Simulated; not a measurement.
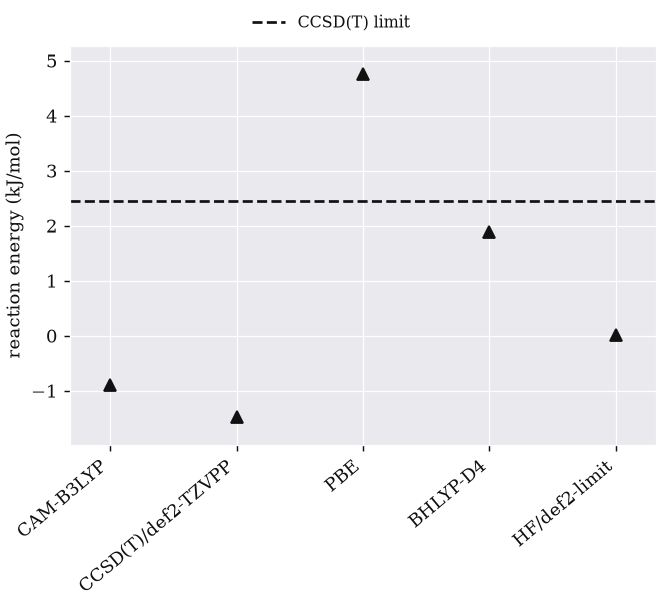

Electronic reaction energy of C₂H₈GeS (C[S][GeH2][CH3]) + C₂H₇N (CNC) → C₃H₉N (CN(C)C) + CH₆GeS ([CH3][GeH2][SH]) (SMILES in brackets) at several levels (functionals in def2-TZVPP unless a basis is named), isolated molecules at PBE0-D4 triple-zeta geometries, minima by their frequencies, no zero-point or thermal terms. The line is frozen-core CCSD(T) at the basis limit (MP2 extrapolated from triple and quadruple zeta, plus CCSD(T) less MP2 in a smaller set). No dispersion term is added to CAM-B3LYP and PBE. The distance of CCSD(T)/def2-TZVPP to the limit includes basis error.

> Which level comes closest to the line (CCSD(T) limit), and which misses most?

Closest BHLYP-D4 (1.9 kJ/mol), against 2.4 kJ/mol; farthest CCSD(T)/def2-TZVPP (−1.5 kJ/mol).

> Give the values.

| level | kJ/mol | less CCSD(T) limit |
| --- | --- | --- |
| CAM-B3LYP | −0.9 | −3.3 |
| CCSD(T)/def2-TZVPP | −1.5 | −3.9 |
| PBE | 4.8 | 2.3 |
| BHLYP-D4 | 1.9 | −0.6 |
| HF/def2-limit | 0.0 | −2.4 |
| CCSD(T) limit | 2.4 | 0.0 |

Caveats: no scalar relativity up to krypton; outer-core shells are correlated without core-valence functions, which makes the correlated values less sure; one conformer of each flexible molecule.
